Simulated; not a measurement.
**SiO2 (Cristobalite, P4_12_12): modes against biaxial strain in the (001) plane, that of a and b**

Wanted: the shifts of the zone-centre modes of SiO2 (Cristobalite, P4_12_12) with strain.

Calculated with an electronic-structure code; DFT LDA, scalar-relativistic, plane waves, PAW; PAW set soft_1.

The database entry behind the starting cell lists a temperature of 340 K, so it need not match the best structure at ambient conditions.

## Step 1: Starting point

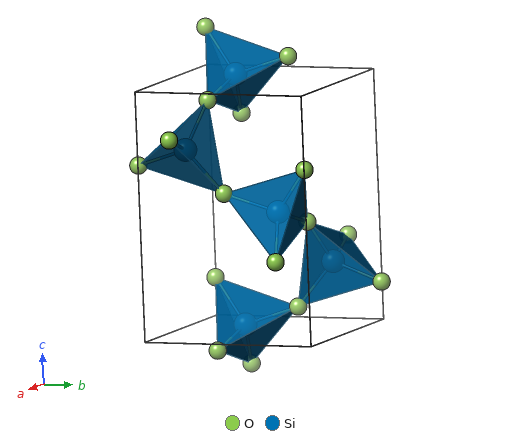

The starting structure, seen slightly off an axis (oxygen green, silicon blue). Some periodic images of atoms are drawn too.

## Step 2: Relaxation

The cell and atoms are relaxed, since residual forces and stress would shift the frequencies.

File input.yaml:

```yaml
crystal:
  lattice:
    - [4.982, 0.0, 0.0]
    - [0.0, 4.982, 0.0]
    - [0.0, 0.0, 6.963]
  atoms:
    - { symbol: O, position: [0.23989, 0.10347, 0.17813] }
    - { symbol: O, position: [0.39653, 0.73989, 0.42813] }
    - { symbol: O, position: [0.76011, 0.89653, 0.67813] }
    - { symbol: O, position: [0.60347, 0.26011, 0.92813] }
    - { symbol: O, position: [0.73989, 0.39653, 0.57187] }
    - { symbol: O, position: [0.89653, 0.76011, 0.32187] }
    - { symbol: O, position: [0.26011, 0.60347, 0.07187] }
    - { symbol: O, position: [0.10347, 0.23989, 0.82187] }
    - { symbol: Si, position: [0.29897, 0.29897, 0.0] }
    - { symbol: Si, position: [0.20103, 0.79897, 0.25] }
    - { symbol: Si, position: [0.70103, 0.70103, 0.5] }
    - { symbol: Si, position: [0.79897, 0.20103, 0.75] }
kpoints:
  mp_grid: { grid: [4, 4, 4] }
hamiltonian:
  xc: lda
  pseudopotentials: { kind: paw, paw: { folder: soft_1 }, xc_functional: pbe }
scf:
  occupations: { method: gaussian, width: 0.02 }
output:
  forces: true
  stress: true
  eigenvalues: true
relax:
  adjacent_minimum: "off"
  f_tol: 0.005
  max_steps: 80
  cell: { stress_tol: 0.05 }
```

Command:

```sh
dft run input.yaml --threads 8 --pin off --max-ram 20480MiB --backend cpu --events-out ev --progress --plain --runs-dir out
```

Numbers of over 12 decimals in the logs are rounded to 6 here.

The program printed:

```text
Engine: dft, aarch64-unknown-linux-gnu
Pseudopotentials: kind: paw
Pseudopotential: O, paw, valence charge 6, recommended cutoff 420 eV (normal), soft_1/O.paw
Pseudopotential: Si, paw, valence charge 4, recommended cutoff 420 eV (normal), soft_1/Si.paw
Functional definition: SPW92
  exchange = slater_x
  correlation = pw_c
Crystal: 12 atoms, lattice volume = 172.824 Å³
Basis set: ecut = 420 eV, 3387 PW (Γ)
Bands: 44, of which v1, the nominal top of the filled ones, is band 32 counted from 1 (31 counted from 0)
Symmetry: 8 space group operations
Space group: P41212 (ITA 92), of the structure as read, at distance tolerance 5.6e-5 Å
k-points: 18 of 64
Non-local potential: O, projectors of the file, l = 0: 2, l = 1: 2, l = 2: 1
Non-local potential: Si, projectors of the file, l = 0: 2, l = 1: 2, l = 2: 1
PAW form: soft (Blöchl's): semilocal exchange-correlation on the pseudo side does not see the compensation charge
PAW frozen core: O, regenerated for the run's functional, and the local potential with it (the file was generated under x = pbe(κ = 0.804, μ = 0.219515), c = pbe(β = 0.066725))
PAW frozen core: Si, regenerated for the run's functional, and the local potential with it (the file was generated under x = pbe(κ = 0.804, μ = 0.219515), c = pbe(β = 0.066725))
PAW one-centre angular grid: O, 110 points (default); XC on 64 Gauss nodes
PAW one-centre angular grid: Si, 110 points (default); XC on 64 Gauss nodes
Initial density: superposition of atomic densities (chi_scale 0.1, normalization cell, long waves kept (reshape's long-wave potential 0.00 eV rms))
Initial wavefunctions: pseudopotential atomic-orbital guess
Functional: x = slater, c = lda
SCF iter   1: F=—  HF=-6897.475862 eV  |F-HF|=—  |Δ(HF+E_count)|=         —  Δρ=1.20e-1  dr2=2.22e1  ethr=3.10e-3  ⟨swp⟩=7.2  Hψ=3830  notcnv=0  defer=13
preconditioner: auto → Resta (q_TF=auto, 2.312 Å⁻¹)  ε∞=2.6  [insulator: Δε(μ)=7.232 eV  Ē_g=17.898 eV  σ=0.020 eV  W_gap=1.00  n_scr=36 (ndim 8)  ℏωp=22.6 eV  f_vac=0.116  D(μ)=0.00/eV (n_scr^D=0)  ε∞_Penn≈2.6]
SCF iter   2: F=—  HF=-6891.131233 eV  |F-HF|=—  |Δ(HF+E_count)|=    6.34e0  Δρ=4.13e-2  dr2=1.21e0  ethr=3.10e-3  ⟨swp⟩=4.9  Hψ=2189  notcnv=0  defer=106
SCF iter   3: F=—  HF=-6890.862450 eV  |F-HF|=—  |Δ(HF+E_count)|=   2.69e-1  Δρ=1.91e-2  dr2=3.69e-1  ethr=1.90e-3  ⟨swp⟩=2.0  Hψ=794  notcnv=0  defer=106
SCF iter   4: F=—  HF=-6890.779307 eV  |F-HF|=—  |Δ(HF+E_count)|=   8.31e-2  Δρ=1.52e-3  dr2=3.51e-3  ethr=5.77e-4  ⟨swp⟩=3.9  Hψ=1443  notcnv=0  defer=106
SCF iter   5: F=—  HF=-6890.781465 eV  |F-HF|=—  |Δ(HF+E_count)|=   2.16e-3  Δρ=4.39e-4  dr2=1.79e-4  ethr=5.48e-6  ⟨swp⟩=2.4  Hψ=1360  notcnv=0  defer=101
SCF iter   6: F=—  HF=-6890.781501 eV  |F-HF|=—  |Δ(HF+E_count)|=   3.60e-5  Δρ=7.49e-5  dr2=7.95e-6  ethr=2.79e-7  ⟨swp⟩=2.2  Hψ=1133  notcnv=0  defer=101
SCF iter   7: F=—  HF=-6890.781510 eV  |F-HF|=—  |Δ(HF+E_count)|=   9.04e-6  Δρ=1.04e-5  dr2=1.34e-7  ethr=1.24e-8  ⟨swp⟩=2.3  Hψ=1246  notcnv=0  defer=101
SCF iter   8: F=-6890.781510 eV  HF=-6890.781510 eV  |F-HF|=8.37e-11  |Δ(HF+E_count)|=   1.94e-7  Δρ=2.88e-6  dr2=8.24e-9  ethr=1.56e-10  ⟨swp⟩=15.1  Hψ=4742  notcnv=0
SCF 1 converged in 8 iterations: F = -6890.781510 eV  dr2 = 8.24e-9
  greatest PAW one-centre occupation: 0.855 electrons in one spin orbital (limit 2), on the O atom at site 6 (counted from 0), in its partial waves of l = 0
relax step   1: F+E_penalty+E_count = -6890.78150983 eV  Δ(F+E_penalty+E_count) = +0.000e0 eV  max|allowed force component| = 1.075e-1 eV/Å  Δτ_max = 0.0000 Å  P = +0.156 GPa  Ω = 172.824 Å³  (8 SCF iters, dr2 threshold 1.00e-7 eV, accepted)
Crystal: 12 atoms, lattice volume = 172.725 Å³
Initial density: handed on by an earlier stage of this run
Initial wavefunctions: those handed on with the density
iter 1 solved again at ethr=1.98e-7 eV; its pass at ethr=3.10e-3 eV (dr2=1.27e-4 eV) is discarded
SCF iter   1: F=—  HF=-6890.783156 eV  |F-HF|=—  |Δ(HF+E_count)|=         —  Δρ=3.37e-4  dr2=1.50e-4  ethr=1.98e-7  ⟨swp⟩=3.7  Hψ=3570  notcnv=0
preconditioner: auto → Resta (q_TF=auto, 2.312 Å⁻¹)  ε∞=2.9  [insulator: Δε(μ)=5.518 eV  Ē_g=16.479 eV  σ=0.020 eV  W_gap=1.00  n_scr=36 (ndim 8)  ℏωp=22.6 eV  f_vac=0.220  D(μ)=0.00/eV (n_scr^D=0)  ε∞_Penn≈2.9]
SCF iter   2: F=—  HF=-6890.783102 eV  |F-HF|=—  |Δ(HF+E_count)|=   5.33e-5  Δρ=1.53e-4  dr2=3.08e-5  ethr=1.98e-7  ⟨swp⟩=2.1  Hψ=1244  notcnv=0
SCF iter   3: F=-6890.783091 eV  HF=-6890.783091 eV  |F-HF|=1.17e-9  |Δ(HF+E_count)|=   1.19e-5  Δρ=1.80e-5  dr2=3.36e-7  ethr=1.13e-9  ⟨swp⟩=7.7  Hψ=5041  notcnv=0
SCF 2 converged in 3 iterations: F = -6890.783091 eV  dr2 = 3.36e-7
  greatest PAW one-centre occupation: 0.855 electrons in one spin orbital (limit 2), on the O atom at site 5 (counted from 0), in its partial waves of l = 0
relax step   2: F+E_penalty+E_count = -6890.78309058 eV  Δ(F+E_penalty+E_count) = -1.581e-3 eV  max|allowed force component| = 7.461e-2 eV/Å  Δτ_max = 0.0021 Å  P = +0.097 GPa  Ω = 172.725 Å³  energy of the carried Pulay correction = +2.915e-4 eV  (3 SCF iters, dr2 threshold 7.22e-7 eV, accepted)
Crystal: 12 atoms, lattice volume = 172.008 Å³
Basis set: ecut = 420 eV, 3363 PW (Γ)
iter 1 solved again at ethr=4.37e-6 eV; its pass at ethr=3.10e-3 eV (dr2=2.80e-3 eV) is discarded
SCF iter   1: F=—  HF=-6890.788700 eV  |F-HF|=—  |Δ(HF+E_count)|=         —  Δρ=1.61e-3  dr2=3.07e-3  ethr=4.37e-6  ⟨swp⟩=3.9  Hψ=3960  notcnv=0
preconditioner: auto → Resta (q_TF=auto, 2.314 Å⁻¹)  ε∞=2.9  [insulator: Δε(μ)=5.517 eV  Ē_g=16.481 eV  σ=0.020 eV  W_gap=1.00  n_scr=36 (ndim 8)  ℏωp=22.7 eV  f_vac=0.217  D(μ)=0.00/eV (n_scr^D=0)  ε∞_Penn≈2.9]
SCF iter   2: F=—  HF=-6890.787764 eV  |F-HF|=—  |Δ(HF+E_count)|=   9.36e-4  Δρ=7.91e-4  dr2=6.72e-4  ethr=4.37e-6  ⟨swp⟩=2.1  Hψ=1230  notcnv=0
SCF iter   3: F=—  HF=-6890.787564 eV  |F-HF|=—  |Δ(HF+E_count)|=   2.00e-4  Δρ=1.74e-4  dr2=3.58e-5  ethr=1.05e-6  ⟨swp⟩=2.6  Hψ=1239  notcnv=0
SCF iter   4: F=—  HF=-6890.787561 eV  |F-HF|=—  |Δ(HF+E_count)|=   3.39e-6  Δρ=5.09e-5  dr2=2.82e-6  ethr=5.59e-8  ⟨swp⟩=2.0  Hψ=1224  notcnv=0
SCF iter   5: F=-6890.787561 eV  HF=-6890.787561 eV  |F-HF|=1.11e-7  |Δ(HF+E_count)|=   4.98e-7  Δρ=8.03e-6  dr2=1.33e-7  ethr=5.44e-10  ⟨swp⟩=8.6  Hψ=4308  notcnv=0
SCF 3 converged in 5 iterations: F = -6890.787561 eV  dr2 = 1.33e-7
  greatest PAW one-centre occupation: 0.855 electrons in one spin orbital (limit 2), on the O atom at site 7 (counted from 0), in its partial waves of l = 0
relax step   3: F+E_penalty+E_count = -6890.78756135 eV  Δ(F+E_penalty+E_count) = -4.471e-3 eV  max|allowed force component| = 3.392e-2 eV/Å  Δτ_max = 0.0109 Å  P = -0.026 GPa  Ω = 172.008 Å³  energy of the carried Pulay correction = +2.418e-3 eV  (5 SCF iters, dr2 threshold 3.48e-7 eV, accepted)
[...]
relax step   4: F+E_penalty+E_count = -6890.79534824 eV  Δ(F+E_penalty+E_count) = -7.787e-3 eV  max|allowed force component| = 5.613e-3 eV/Å  Δτ_max = 0.0249 Å  P = -0.008 GPa  Ω = 170.096 Å³  energy of the carried Pulay correction = +8.129e-3 eV  (6 SCF iters, dr2 threshold 7.19e-8 eV, accepted)
[...]
relax step   5: F+E_penalty+E_count = -6890.79738793 eV  Δ(F+E_penalty+E_count) = -2.040e-3 eV  max|allowed force component| = 8.540e-4 eV/Å  Δτ_max = 0.0081 Å  P = -0.005 GPa  Ω = 169.481 Å³  energy of the carried Pulay correction = +9.980e-3 eV  (6 SCF iters, dr2 threshold 1.97e-9 eV, accepted)
[...]
relax step   6: F+E_penalty+E_count = -6890.78861757 eV  Δ(F+E_penalty+E_count) = +8.770e-3 eV  max|allowed force component| = 8.612e-4 eV/Å  Δτ_max = 0.0000 Å  P = -0.094 GPa  Ω = 169.481 Å³  stress off target by 1.16e-1 GPa  SCF on the basis re-selected at this cell (its energy is not comparable with the rows above)  (5 SCF iters)
[...]
relax step   7: F+E_penalty+E_count = -6890.79337208 eV  Δ(F+E_penalty+E_count) = -4.755e-3 eV  max|allowed force component| = 9.893e-3 eV/Å  Δτ_max = 0.0156 Å  P = +0.170 GPa  Ω = 167.991 Å³  energy of the carried Pulay correction = +4.395e-3 eV  (6 SCF iters, dr2 threshold 3.37e-8 eV, accepted)
[...]
relax step   8: F+E_penalty+E_count = -6890.79310760 eV  Δ(F+E_penalty+E_count) = +2.645e-4 eV  max|allowed force component| = 1.896e-4 eV/Å  Δτ_max = 0.0012 Å  P = -0.000 GPa  Ω = 168.120 Å³  energy of the carried Pulay correction = +4.021e-3 eV  (5 SCF iters, dr2 threshold 7.66e-8 eV, accepted)
iter 1 solved again at ethr=3.46e-7 eV; its pass at ethr=3.10e-3 eV (dr2=2.21e-4 eV) is discarded
SCF iter   1: F=—  HF=-6890.789212 eV  |F-HF|=—  |Δ(HF+E_count)|=         —  Δρ=6.36e-5  dr2=9.50e-7  ethr=3.46e-7  ⟨swp⟩=4.2  Hψ=6759  notcnv=0
preconditioner: auto → Resta (q_TF=auto, 2.323 Å⁻¹)  ε∞=2.9  [insulator: Δε(μ)=5.551 eV  Ē_g=16.510 eV  σ=0.020 eV  W_gap=1.00  n_scr=36 (ndim 8)  ℏωp=22.9 eV  f_vac=0.201  D(μ)=0.00/eV (n_scr^D=0)  ε∞_Penn≈2.9]
SCF iter   2: F=—  HF=-6890.789211 eV  |F-HF|=—  |Δ(HF+E_count)|=   8.16e-7  Δρ=2.92e-5  dr2=2.28e-7  ethr=1.48e-9  ⟨swp⟩=2.3  Hψ=1387  notcnv=0
SCF iter   3: F=—  HF=-6890.789211 eV  |F-HF|=—  |Δ(HF+E_count)|=   4.58e-8  Δρ=1.01e-5  dr2=2.37e-8  ethr=3.57e-10  ⟨swp⟩=2.4  Hψ=1239  notcnv=0
SCF iter   4: F=-6890.789211 eV  HF=-6890.789211 eV  |F-HF|=1.64e-11  |Δ(HF+E_count)|=   3.85e-9  Δρ=3.28e-7  dr2=9.61e-11  ethr=1.00e-12  ⟨swp⟩=5.3  Hψ=3980  notcnv=0
SCF 9 converged in 4 iterations: F = -6890.789211 eV  dr2 = 9.61e-11
  greatest PAW one-centre occupation: 0.856 electrons in one spin orbital (limit 2), on the O atom at site 1 (counted from 0), in its partial waves of l = 0
relax step   9: F+E_penalty+E_count = -6890.78921139 eV  Δ(F+E_penalty+E_count) = +3.896e-3 eV  max|allowed force component| = 1.991e-4 eV/Å  Δτ_max = 0.0000 Å  P = -0.021 GPa  Ω = 168.120 Å³  stress off target by 2.66e-2 GPa  SCF on the basis re-selected at this cell (its energy is not comparable with the rows above)  (4 SCF iters)
basis re-selected at this cell: Δ(F+E_penalty+E_count) = +3.896e-3 eV, ΔP = -0.021 GPa vs the last step (what re-selecting the basis moved, of the pressure what is left beyond the Pulay correction that the steps carried, after the strain that the cell walked since its last selection, with what the two solves' SCF thresholds leave and, on support functions, any second-order correction that the steps lacked; it is no m [...]
SCF converged after 4 iterations
Free energy (F): -6890.789211 eV
Harris-Foulkes:  -6890.789211 eV  (|F-HF|=1.64e-11)
Internal energy: -6890.789211 eV  (E = F + TS)
E sigma→0 (E₀):  -6890.789211 eV
Fermi energy:    3.991092 eV
--- Per-component energies (eV) ---
  E_band       = -362.291161
  E_kinetic    = 1548.130567
  E_local      = -4394.502873  (includes V_loc(G=0)·N_el)
  E_nonlocal   = 529.536736
  E_hartree    = 1626.410875
  E_xc         = -790.472155
  E_vxc        = -920.919085  (∫ρ·V_xc dr)
  E_paw        = -3165.134309  (= ΣΔE_a)
  E_vpaw       = -377.365543  (= ΣTr[D̂ρ^β])
  E_aug_tail   = 0.006859  (compensation charges beyond the density's cutoff)
  E_ewald      = -2245.877606
  E_core_change = 1.112695  (= ΣΔE_core)
  E_smearing   = -0.000000  (= −TS)
  E_closure    = -0.000000  (closes the sum)
  Σ components = -6890.789211   (vs F -6890.789211, Δ=0.00e0)
--- Forces (eV/Å), atoms counted from 1 ---
  atom   1  O      0.00016474     0.00017841    -0.00004008
  atom   2  O     -0.00017841     0.00016474    -0.00004008
  atom   3  O     -0.00016474    -0.00017841    -0.00004008
  atom   4  O      0.00017841    -0.00016474    -0.00004008
  atom   5  O      0.00016474    -0.00017841     0.00004008
  atom   6  O     -0.00017841    -0.00016474     0.00004008
  atom   7  O     -0.00016474     0.00017841     0.00004008
  atom   8  O      0.00017841     0.00016474     0.00004008
  atom   9  Si    -0.00019911    -0.00019911    -0.00000000
  atom  10  Si     0.00019911    -0.00019911     0.00000000
  atom  11  Si     0.00019911     0.00019911    -0.00000000
  atom  12  Si    -0.00019911     0.00019911     0.00000000
  max |Σ_I F_I| component: 2.39e-17 eV/Å
--- Stress (GPa, compression-positive) ---
       -0.018116       0.000000       0.000000
        0.000000      -0.018116       0.000000
        0.000000      -0.000000      -0.026583
  P = ⅓ Tr σ = -0.0209 GPa (-0.209 kbar)
--- Band table (eV; the first three rows and the last of 18) ---
  k-point 0: bands = [... 28 lower, 0.5261, 0.8955, 0.8955, 1.2155, 6.7667, 9.8420, 9.8420, 10.3710, ... 8 higher]
  k-point 1: bands = [... 28 lower, 0.5674, 0.6843, 0.8742, 1.1004, 7.1262, 9.1525, 10.0473, 10.4416, ... 8 higher]
  k-point 2: bands = [... 28 lower, 0.6594, 0.6594, 0.8225, 0.8225, 8.0415, 8.0415, 10.4127, 10.4127, ... 8 higher]
  k-point 17: bands = [... 28 lower, 0.6106, 0.6106, 0.6106, 0.6106, 10.2609, 10.2609, 10.2609, 10.2609, ... 8 higher]
--- Relaxed structure (7 steps of the walk, 7 accepted, 2 SCFs on fresh bases) ---
  F+E_penalty+E_count = -6890.78921139 eV   max|allowed force component| = 1.991e-4 eV/Å   (the final SCF, on the basis selected at the relaxed cell)
  cell:  # Å, volume = 168.1199 Å³
    - [4.945562, 0, 2.7855973244441714e-18]
    - [0, 4.945562, 0]
    - [3.893238492594292e-18, 0, 6.873658]
  atoms:
    - { symbol: O, position: [0.237331, 0.113197, 0.183266] }
    - { symbol: O, position: [0.386803, 0.737331, 0.433266] }
    - { symbol: O, position: [0.762669, 0.886803, 0.683266] }
    - { symbol: O, position: [0.613197, 0.262669, 0.933266] }
    - { symbol: O, position: [0.737331, 0.386803, 0.566734] }
    - { symbol: O, position: [0.886803, 0.762669, 0.316734] }
    - { symbol: O, position: [0.262669, 0.613197, 0.066734] }
    - { symbol: O, position: [0.113197, 0.237331, 0.816734] }
    - { symbol: Si, position: [0.304289, 0.304289, -1.7634021753099106e-19] }
    - { symbol: Si, position: [0.195711, 0.804289, 0.250000] }
    - { symbol: Si, position: [0.695711, 0.695711, 0.500000] }
    - { symbol: Si, position: [0.804289, 0.195711, 0.75] }
```

The job ended after 28 s (8 threads of Arm Neoverse N1, shared host; peak memory 0.62 GiB).

Step by step:

| step | energy less that of the first step (eV) | largest force component (eV/Å) | pressure (GPa) | volume (Å³) |
| --- | --- | --- | --- | --- |
| 1 | 0.0000 | 0.1075 | 0.16 | 172.82 |
| 2 | -0.0016 | 0.0746 | 0.10 | 172.73 |
| 3 | -0.0061 | 0.0339 | -0.03 | 172.01 |
| 4 | -0.0138 | 0.0056 | -0.01 | 170.10 |
| 5 | -0.0159 | 0.0009 | -0.01 | 169.48 |
| 6* | -0.0071 | 0.0009 | -0.09 | 169.48 |
| 7 | -0.0119 | 0.0099 | 0.17 | 167.99 |
| 8 | -0.0116 | 0.0002 | 0.00 | 168.12 |
| 9* | -0.0077 | 0.0002 | -0.02 | 168.12 |

Relaxation steps marked * repeat the geometry before them on a plane-wave basis chosen anew for their cell, so energy and pressure can jump there.

Forces are held to the 8 operations that the run works with; a distortion that breaks them can't arise in this run.

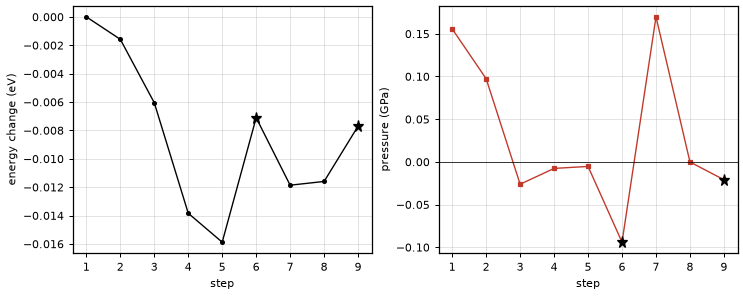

Energy and pressure along the relaxation. Stars mark steps on a basis chosen anew.

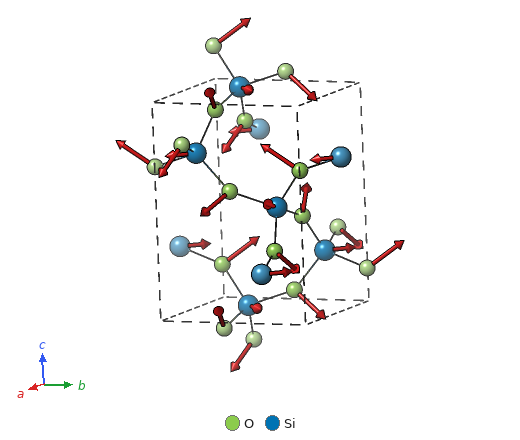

Displacements in the relaxation, exaggerated, measured against the changing cell; the longest in the cell stands for 0.06 Å. Some periodic images of atoms are drawn too.

| conventional cell, symmetrised | before | after | change |
| --- | --- | --- | --- |
| a (Å) | 4.982 | 4.946 | -0.7 % |
| b (Å) | 4.982 | 4.946 | -0.7 % |
| c (Å) | 6.963 | 6.874 | -1.3 % |
| volume (Å³/atom) | 14.40 | 14.01 | -2.7 % |

The atoms that moved most (Å, as changes of fractional coordinates times the final cell):

| atom | dx | dy | dz | length |
| --- | --- | --- | --- | --- |
| O6 | -0.048 | 0.013 | -0.035 | 0.061 |
| O2 | -0.048 | -0.013 | 0.035 | 0.061 |
| O3 | 0.013 | -0.048 | 0.035 | 0.061 |
| O1 | -0.013 | 0.048 | 0.035 | 0.061 |
| O7 | 0.013 | 0.048 | -0.035 | 0.061 |
| O5 | -0.013 | -0.048 | -0.035 | 0.061 |
| O8 | 0.048 | -0.013 | -0.035 | 0.061 |
| O4 | 0.048 | 0.013 | 0.035 | 0.061 |

A gap read on the k-mesh alone can miss the band edges.

This step gave:

| Quantity | Value |
| --- | --- |
| pressure | -0.02094 GPa |
| gap on the k-mesh | 5.551 eV |
| volume per atom | 14.01 Å³ |

In this step the volume went from 14.40 to 14.01 Å³/atom.

## Step 3: Tight relaxation

Phonons need small forces and stress, so the relaxation is finished with tight tolerances on 4×4×4 k points.

File input.yaml:

```yaml
crystal:
  lattice:
    - [4.9455620767, 0.0, 0.0]
    - [0.0, 4.9455620767, 0.0]
    - [0.0, 0.0, 6.873658089]
  atoms:
    - { symbol: O, position: [0.2373305591, 0.1131967715, 0.1832661837] }
    - { symbol: O, position: [0.3868032285, 0.7373305591, 0.4332661837] }
    - { symbol: O, position: [0.7626694409, 0.8868032285, 0.6832661837] }
    - { symbol: O, position: [0.6131967715, 0.2626694409, 0.9332661837] }
    - { symbol: O, position: [0.7373305591, 0.3868032285, 0.5667338163] }
    - { symbol: O, position: [0.8868032285, 0.7626694409, 0.3167338163] }
    - { symbol: O, position: [0.2626694409, 0.6131967715, 0.0667338163] }
    - { symbol: O, position: [0.1131967715, 0.2373305591, 0.8167338163] }
    - { symbol: Si, position: [0.3042886116, 0.3042886116, 0.0] }
    - { symbol: Si, position: [0.1957113884, 0.8042886116, 0.25] }
    - { symbol: Si, position: [0.6957113884, 0.6957113884, 0.5] }
    - { symbol: Si, position: [0.8042886116, 0.1957113884, 0.75] }
kpoints:
  mp_grid: { grid: [4, 4, 4] }
hamiltonian:
  xc: lda
  pseudopotentials: { kind: paw, paw: { folder: soft_1 }, xc_functional: pbe }
scf:
  occupations: { method: fixed }
output:
  forces: true
  stress: true
  eigenvalues: true
relax:
  adjacent_minimum: "off"
  f_tol: 0.001
  max_steps: 60
  cell: { stress_tol: 0.01 }
```

The program printed:

```text
[...]
Crystal: 12 atoms, lattice volume = 168.120 Å³
Basis set: ecut = 420 eV, 3291 PW (Γ)
Bands: 44, of which v1, the nominal top of the filled ones, is band 32 counted from 1 (31 counted from 0)
Symmetry: 8 space group operations
[...]
k-points: 18 of 64
[...]
- { symbol: O, position: [0.737224, 0.386289, 0.566474] }
    - { symbol: O, position: [0.886289, 0.762776, 0.316474] }
    - { symbol: O, position: [0.262776, 0.613711, 0.066474] }
    - { symbol: O, position: [0.113711, 0.237224, 0.816474] }
    - { symbol: Si, position: [0.304551, 0.304551, 0] }
    - { symbol: Si, position: [0.195449, 0.804551, 0.250000] }
    - { symbol: Si, position: [0.695449, 0.695449, 0.500000] }
    - { symbol: Si, position: [0.804551, 0.195449, 0.750000] }
[key lines of the parts left out:]
SCF converged after 5 iterations
Free energy (F): -6890.789005 eV
Fermi energy:    1.228993 eV
P = ⅓ Tr σ = -0.0023 GPa (-0.023 kbar)
```

Elapsed: 22 s, on 8 threads; peak memory 0.6 GiB; 2.7 min of CPU time.

Little changed from the start: no atom moved by 0.005 Å and no cell edge by 0.1 %.

Numbers from this step:

```yaml
pressure: -0.002348 GPa
gap_on_the_k_mesh: 5.554 eV
volume_per_atom: 13.99 Å³
```

The largest force component left is 0.11 meV/Å and the pressure is -0.002 GPa, within the tolerances set. The cell now holds 13.99 Å³/atom.

[end of part 1 of 4]

[Logs are printed without paths, hosts, clocks, repeated set-up lines and the standing remarks that a program may print on its own settings, such as how far it seeks lower states.]

[Hosts, paths, dates, database ids (printed as entryN), source tags and the programs' standing remarks are cut or masked in the printed files.]
